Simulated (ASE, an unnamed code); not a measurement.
# Structural relaxation of antifluorite-type Na2S, size series (192 atoms)

Wanted: the relaxed structure of antifluorite-type Na2S, size series (192 atoms) and its electronic structure.

Main program and level: unnamed code; Kohn-Sham DFT, PBEsol, PAW (set soft_2), plane waves.

### Step 1. Set-up

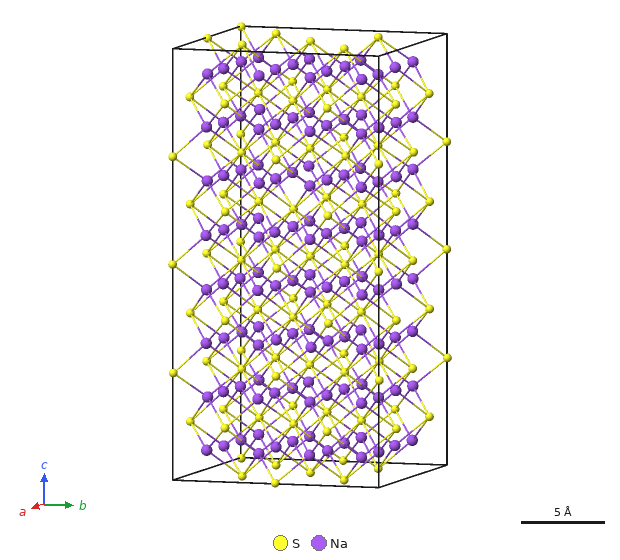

The starting structure, seen slightly off an axis (sulfur yellow, sodium purple). Some periodic images of atoms are drawn too.

The cell holds 192 atoms: 64 S and 128 Na. Cell: a = 13.080 Å, b = 13.080 Å, c = 26.160 Å, α = 90.0°, β = 90.0°, γ = 90.0°. It derives from Na2S (fluorite-type), repeated 2×2×4. Antifluorite-type Na2S (a = 6.54 Å), 2 x 2 x 4 conventional cells; every coordinate displaced by a Gaussian of 0.03 Å.

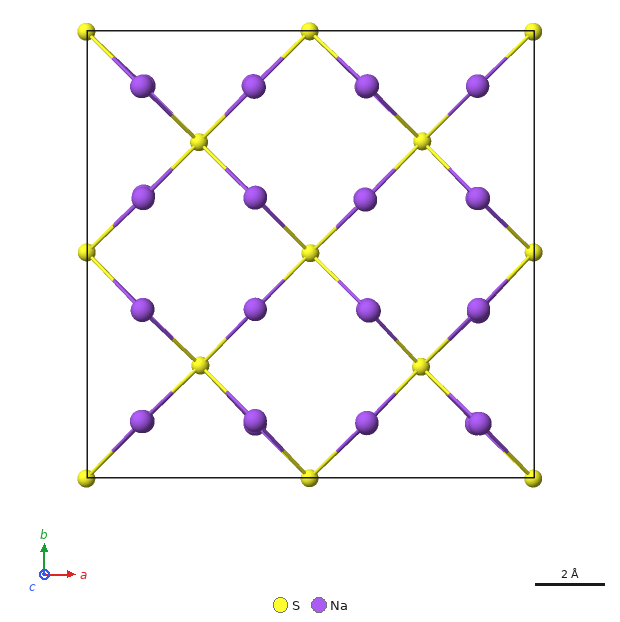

A slice 6 Å thick through the middle of the cell.

Before any run, some limits are plain. Sampling is at Γ alone, for a cell whose shortest periodic width is 13 Å.

### Step 2. Single point at the start

A single point comes first, to see the forces before anything moves.

File input.yaml:

```yaml
crystal:
  lattice:
    - [13.08, 0.0, 0.0]
    - [0.0, 13.08, 0.0]
    - [0.0, 0.0, 26.16]
  atoms:
    - { symbol: S, position: [0.00351, 0.00317, 0.99892] }
    - { symbol: Na, position: [0.12425, 0.12701, 0.06205] }
    - { symbol: Na, position: [0.37367, 0.3742, 0.18679] }
    - { symbol: S, position: [0.00116, 0.25339, 0.12504] }
    [... 182 atom lines left out ...]
    - { symbol: S, position: [0.75351, 0.50166, 0.8749] }
    - { symbol: Na, position: [0.87662, 0.62622, 0.9374] }
    - { symbol: Na, position: [0.62279, 0.87518, 0.81232] }
    - { symbol: S, position: [0.74445, 0.754, 0.75112] }
    - { symbol: Na, position: [0.87748, 0.87546, 0.81109] }
    - { symbol: Na, position: [0.62456, 0.62282, 0.93881] }
kpoints:
  mp_grid: { grid: [1, 1, 1] }
hamiltonian:
  xc: pbesol
scf:
  occupations: { method: fixed }
output:
  forces: true
  stress: true
  populations: intrinsic
  dos:
    method: { smearing: { sigma: 0.1 } }
    de: 0.1
    projected: { site_lists: { Na: [Na], S: [S] } }
  eigenvalues: true
```

Launch:

```sh
$ dft run input.yaml --threads 8 --pin off --max-ram 15872MiB --backend cpu --events-out ev --progress --plain --runs-dir out
```

Elapsed: 1.7 min, on 8 threads of Arm Neoverse V2, shared host; peak memory 8.4 GiB; 13 min of CPU time.

Numbers from this run:

```yaml
free_energy: -245749.1662 eV
free_energy_per_atom: -1279.9436 eV/atom
scf_cycles: 8
pressure: -0.441 GPa
r_m_s_force_component: 0.09641 eV/Å
longest_force: 0.3906 eV/Å
fermi_energy: 1.989 eV
spacing_of_highest_filled_and_lowest_empty_level: 2.335 eV
```

The r.m.s. force component of 0.096 eV/Å and the pressure of -0.44 GPa set the starting point.

Length of the force by element:

| element | coordination | atoms | mean length of the force (eV/Å) | spread | least | most |
| --- | --- | --- | --- | --- | --- | --- |
| Na | all | 128 | 0.124 | 0.0543 | 0.0184 | 0.337 |
| S | all | 64 | 0.200 | 0.0826 | 0.023 | 0.391 |

### Step 3. Relaxation

With the cell held, the atoms are moved downhill towards a nearby minimum.

input.yaml, the sections that differ from step 2:

```yaml
output:
  forces: true
relax:
  f_tol: 0.03
  max_steps: 89
# crystal, kpoints, hamiltonian, scf: as in step 2
```

Elapsed: 2.3 min, on 8 threads; peak memory 7.6 GiB; 18 min of CPU time.

Relaxation path:

| step | energy less that of the first step (eV) | largest force component (eV/Å) |
| --- | --- | --- |
| 1 | 0.0000 | 0.3161 |
| 2 | -0.6101 | 0.1021 |
| 3 | -0.7021 | 0.0037 |

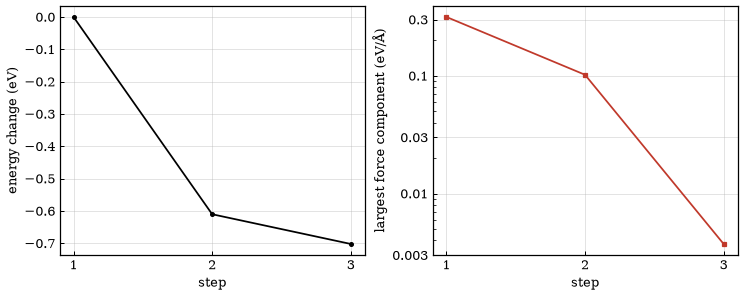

Energy and largest force along the relaxation.

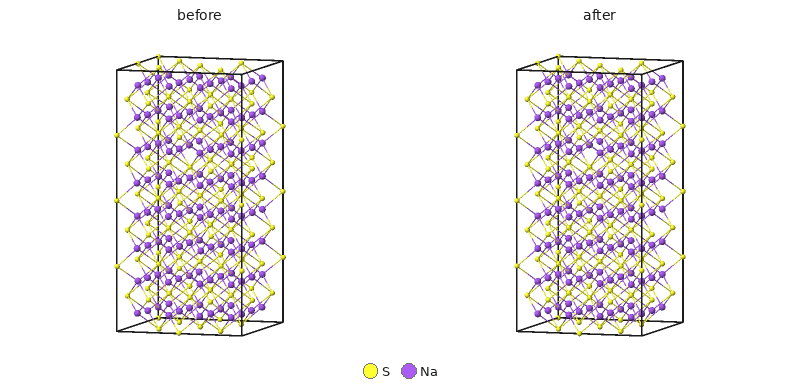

The structure before and after the relaxation, drawn at the same scale.

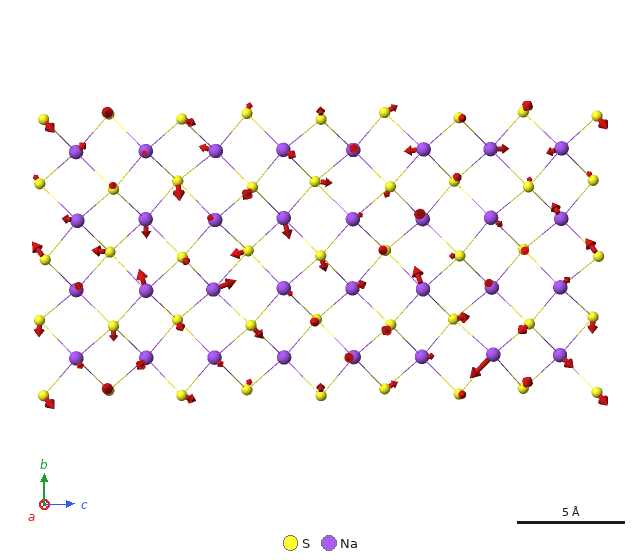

Displacements in the relaxation, exaggerated; the longest in the cell stands for 0.12 Å. Drawn is a slice 4 Å thick, seen along the normal of the bc plane.

The atoms that moved most (Å):

| atom | dx | dy | dz | length |
| --- | --- | --- | --- | --- |
| Na38 | 0.032 | -0.084 | -0.078 | 0.118 |
| S190 | 0.072 | -0.051 | -0.029 | 0.093 |
| Na146 | 0.010 | -0.025 | 0.084 | 0.088 |
| Na129 | -0.079 | 0.029 | 0.013 | 0.085 |
| Na29 | 0.038 | 0.070 | -0.024 | 0.083 |
| Na116 | 0.052 | 0.057 | 0.021 | 0.080 |
| S49 | 0.037 | 0.058 | -0.041 | 0.080 |
| S70 | -0.048 | -0.063 | 0.003 | 0.079 |

The relaxation changed the energy by -3.66 meV/atom, and atoms moved by 0.05 Å r.m.s., 0.12 Å at most.

### Step 4. Structure statistics after relaxation

Bonds before and after, by the cutoffs listed below:

| pair | bonds before | bonds after | mean before (Å) | mean after (Å) | spread before (Å) | spread after (Å) |
| --- | --- | --- | --- | --- | --- | --- |
| Na-S | 512 | 512 | 2.833 | 2.832 | 0.041 | 0.001 |

Density 1.85 g/cm³, 23.31 Å³ an atom.

Pair distribution functions g(r), in bins of 0.2 Å:

| r (Å) | total | Na-Na | Na-S | S-S |
| --- | --- | --- | --- | --- |
| 2.80 | 6.20 | 0.00 | 13.95 | 0.00 |
| 3.00 | 0.00 | 0.00 | 0.00 | 0.00 |
| 3.20 | 3.46 | 7.80 | 0.00 | 0.00 |
| 3.40 | 0.00 | 0.00 | 0.00 | 0.00 |
| 3.60 | 0.00 | 0.00 | 0.00 | 0.00 |
| 3.80 | 0.00 | 0.00 | 0.00 | 0.00 |
| 4.00 | 0.00 | 0.00 | 0.00 | 0.00 |
| 4.20 | 0.00 | 0.00 | 0.00 | 0.00 |
| 4.40 | 0.00 | 0.00 | 0.00 | 0.00 |
| 4.60 | 5.20 | 7.80 | 0.00 | 15.60 |
| 4.80 | 0.00 | 0.00 | 0.00 | 0.00 |
| 5.00 | 0.00 | 0.00 | 0.00 | 0.00 |
| 5.20 | 0.00 | 0.00 | 0.00 | 0.00 |
| 5.40 | 5.05 | 0.00 | 11.35 | 0.00 |
| 5.60 | 1.53 | 3.46 | 0.00 | 0.00 |
| 5.80 | 0.00 | 0.00 | 0.00 | 0.00 |
| 6.00 | 0.00 | 0.00 | 0.00 | 0.00 |
| 6.20 | 0.00 | 0.00 | 0.00 | 0.00 |
| 6.40 | 0.00 | 0.00 | 0.00 | 0.00 |
| 6.60 | 1.30 | 1.96 | 0.00 | 3.92 |
| 6.80 | 0.00 | 0.00 | 0.00 | 0.00 |
| 7.00 | 0.00 | 0.00 | 0.00 | 0.00 |
| 7.20 | 2.92 | 0.00 | 6.60 | 0.00 |
| 7.40 | 2.77 | 6.20 | 0.00 | 0.00 |
| 7.60 | 0.00 | 0.00 | 0.00 | 0.00 |
| 7.80 | 0.00 | 0.00 | 0.00 | 0.00 |

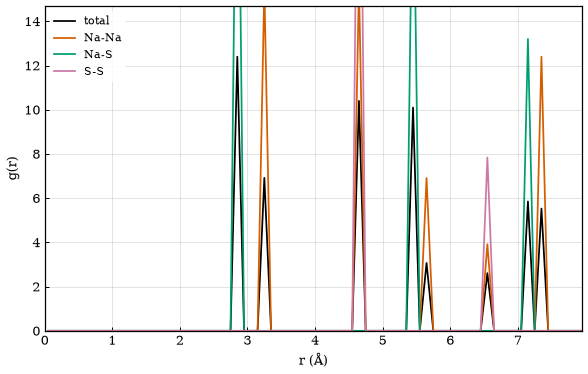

Pair distribution functions, with peaks cut at 14.

Bonds by pair of elements; cutoffs follow the first minimum of g(r), held within bounds set by covalent radii, and pairs that aren't listed don't count as bonded:

| pair A-B | cutoff (Å) | bonds | mean length (Å) | spread (Å) | shortest (Å) | B about A | A about B |
| --- | --- | --- | --- | --- | --- | --- | --- |
| Na-S | 3.23 | 512 | 2.83 | 0.001 | 2.83 | 4 | 8 |

How many atoms have how many bonded neighbours:

| element | mean | 4 | 8 |
| --- | --- | --- | --- |
| Na | 4 | 128 | 0 |
| S | 8 | 0 | 64 |

Bond angles (no mean is given where the spread exceeds 20°):

| angle | count | mean (°) | spread (°) |
| --- | --- | --- | --- |
| Na-S-Na | 1792 | - | - |
| S-Na-S | 768 | 110 | 0 |

With the cutoffs above, all Na atoms have 4 and all S atoms have 8 bonded neighbours.

### Step 5. Single point at the relaxed geometry

One more single point at the end of the walk gives the fuller output and checks the residual forces.

File input.yaml:

```yaml
crystal:
  lattice:
    - [13.08, 0.0, 0.0]
    - [0.0, 13.08, 0.0]
    - [0.0, 0.0, 26.16]
  atoms:
    - { symbol: S, position: [0.00021, 0.00023, 7.0e-05] }
    - { symbol: Na, position: [0.12526, 0.12527, 0.06255] }
    - { symbol: Na, position: [0.37525, 0.37528, 0.18751] }
    - { symbol: S, position: [0.00033, 0.25024, 0.12502] }
    [... 182 atom lines left out ...]
    - { symbol: S, position: [0.75017, 0.50016, 0.875] }
    - { symbol: Na, position: [0.87519, 0.62527, 0.93747] }
    - { symbol: Na, position: [0.62502, 0.87509, 0.81249] }
    - { symbol: S, position: [0.74996, 0.75012, 0.75001] }
    - { symbol: Na, position: [0.87491, 0.87507, 0.8125] }
    - { symbol: Na, position: [0.62526, 0.62515, 0.93749] }
kpoints:
  mp_grid: { grid: [1, 1, 1] }
hamiltonian:
  xc: pbesol
scf:
  occupations: { method: fixed }
output:
  forces: true
  stress: true
  populations: true
  dos:
    method: { smearing: { sigma: 0.15 } }
    de: 0.1
    projected: { site_lists: { Na: [Na], S: [S] } }
  eigenvalues: true
  write_density: true
  write_potential: true
  volumetric_format: npy
  elf: true
```

Elapsed: 1.9 min, on 8 threads; peak memory 8.4 GiB.

The run gave:

```yaml
free_energy: -245749.8683 eV
free_energy_per_atom: -1279.9472 eV/atom
scf_cycles: 8
pressure: -0.4986 GPa
r_m_s_force_component: 0.00138 eV/Å
longest_force: 0.00465 eV/Å
fermi_energy: 1.961 eV
spacing_of_highest_filled_and_lowest_empty_level: 2.37 eV
spilling_of_the_projection: 0.003895
```

Löwdin charges by element (they lack the spilled electrons, 0.031 e an atom on average):

| element | coordination | atoms | mean charge (e) | spread | least | most |
| --- | --- | --- | --- | --- | --- | --- |
| Na | all | 128 | 0.628 | 0 | 0.628 | 0.628 |
| S | all | 64 | -1.16 | 0 | -1.16 | -1.16 |

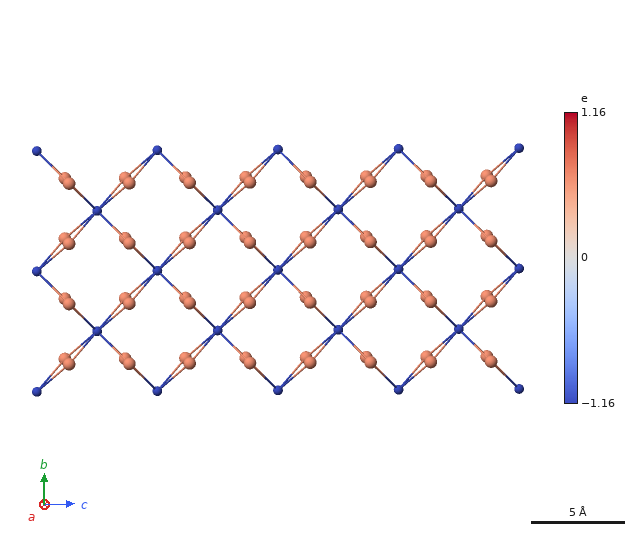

Atoms coloured by Löwdin charge. Drawn is a slice 4 Å thick, seen along the normal of the bc plane.

Density of states as counts of states in windows of 1 eV (from the Fermi level), total and the larger projections:

| from (eV) | to (eV) | total | S p | Na s | S s |
| --- | --- | --- | --- | --- | --- |
| -10 | -9 | 97.0 | 0.0 | 8.5 | 88.0 |
| -9 | -2 | 0.0 | 0.0 | 0.0 | 0.0 |
| -2 | -1 | 128.3 | 98.6 | 26.7 | 1.7 |
| -1 | 0 | 248.7 | 235.6 | 7.6 | 0.4 |
| 0 | 1 | 7.0 | 6.9 | 0.0 | 0.0 |
| 1 | 2 | 0.0 | 0.0 | 0.0 | 0.0 |
| 2 | 3 | 4.4 | 0.4 | 2.9 | 1.1 |
| 3 | 4 | 22.2 | 2.4 | 6.8 | 1.7 |
| 4 | 5 | 77.9 | 8.1 | 32.8 | 5.3 |

With fixed occupations the program's Fermi level is the highest filled level; weight inside the gap is the broadening of levels at its edges.

Between -26 and -10 eV lie 799 more states.

The stored curve holds about 1280 of the 1536 electrons; the rest, give or take the few that broadening carries across the Fermi level, lie in deeper levels below its range.

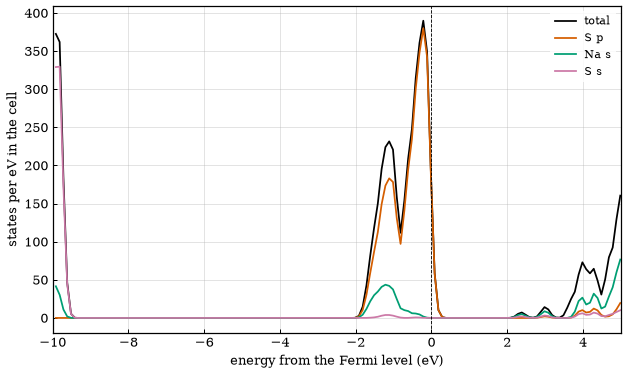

Total and projected density of states, with the broadening of the input.

The levels nearest the highest filled one (over half full), pooled over k-points and spins:

| level less the highest filled one (eV) | occupation |
| --- | --- |
| -0.076 | 2 |
| -0.0759 | 2 |
| -0.0759 | 2 |
| -0.0014 | 2 |
| 0 | 2 |
| 0 | 2 |
| 2.37 | 0 |
| 3.00 | 0 |
| 3.00 | 0 |
| 3.69 | 0 |
| 3.69 | 0 |
| 3.69 | 0 |

Mean Löwdin charges: Na +0.63, S -1.16 e (they miss 0.39 % of the electrons, so they add up to more than the cell's charge). The largest share in the top eV of filled states is S p (97 % of the projected weight), and in the lowest eV of empty states Na s (65 % of the projected weight).

1 further run on a deliberately doubtful input is not shown.

### Step 6. Outcome

```
energy change in the relaxation                  : -3.657 meV/atom
r.m.s. displacement                              : 0.05 Å
largest displacement                             : 0.118 Å
free energy per atom                             : -1279.9472 eV/atom
density                                          : 1.853 g/cm³
pressure                                         : -0.4986 GPa
r.m.s. force component                           : 0.00138 eV/Å
gap (highest filled to lowest empty level) : 2.37 eV
wall time of the 3 DFT runs                      : 5.9 min
```

What this shows: Relaxation lowers the energy by 3.66 meV/atom and moves atoms by 0.05 Å r.m.s.; the r.m.s. force component goes from 0.096 to 0.0014 eV/Å, the pressure goes from -0.44 to -0.50 GPa, and the gap from 2.33 to 2.37 eV. By the final cutoffs no bond was broken or made. The r.m.s. move is of the size of the random displacements put into the start (0.052 Å r.m.s. in three dimensions). First to last step the energy falls by 0.702 eV; the largest move, 0.12 Å, is that of Na38. The Na-S bonds go from 2.833 Å (spread 0.041) to 2.832 Å (spread 0.001). With the cutoffs above, all Na atoms have 4 and all S atoms have 8 bonded neighbours. Between filled and empty levels lie 2.37 eV at Γ alone; the mesh holds the band edges only if they fold onto it, so the gap at this level can be narrower or closed, while semilocal functionals tend to narrow gaps against experiment.

[Logs are printed without paths, hosts, clocks, repeated set-up lines and the standing remarks that a program may print on its own settings, such as how far it seeks lower states.]

[Hosts, paths, dates, database ids (printed as entryN), source tags and the programs' standing remarks are cut or masked in the printed files.]
